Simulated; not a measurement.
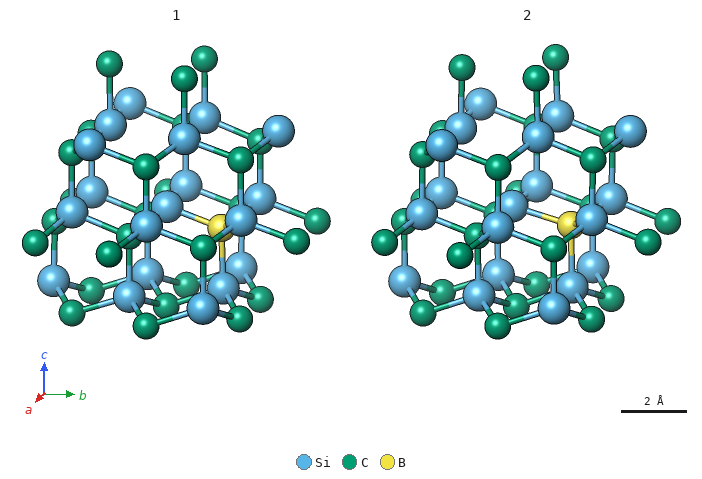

Two geometries of a defect cell of composition Si48C46B, drawn at one scale. One is the start of a relaxation, the other its converged end. A ball-and-stick model of the atoms within 5.0 Å of the atom that moves most (axes of the cell of the calculation (origin shifted)), seen slightly off an axis.

Computed with an electronic-structure code, DFT, PBEsol, PAW, plane waves. Settings: plane-wave cutoff 420 eV; k-point mesh 1 × 1 × 1; mesh shifted by (0.25, 0.25, 0.25); collinear spin; atoms relaxed in a fixed cell; force threshold 0.03 eV/Å; at most 80 steps.

Which geometry has the lower energy?

Structure 2 is the relaxed one. Over 5 geometry steps the energy falls by 1.956 eV per cell of the calculation. The largest force component goes from 2 to 0.025 eV/Å. The atom that moves furthest is a Si atom (0.19 Å roughly along −b). By element the largest moves are Si 0.19 Å, C 0.13 Å, B 0.10 Å. The lattice vectors keep their values. Near-neighbour distances that change, for instance: B–Si 1.824 → 1.929 Å, C–Si 1.943 → 1.860 Å, C–Si 1.826 → 1.900 Å, C–Si 1.939 → 1.884 Å. Bond angles that change, for instance: Si–B–Si 108.9° → 114.3°, C–Si–C 109.0° → 114.1°, C–Si–C 108.2° → 112.7°.

Cost: the PBEsol relaxation behind this (95 atoms in its input) took 2.2 min of wall time on 7 threads of Arm Neoverse V2. The host was shared, and the program was a development build.
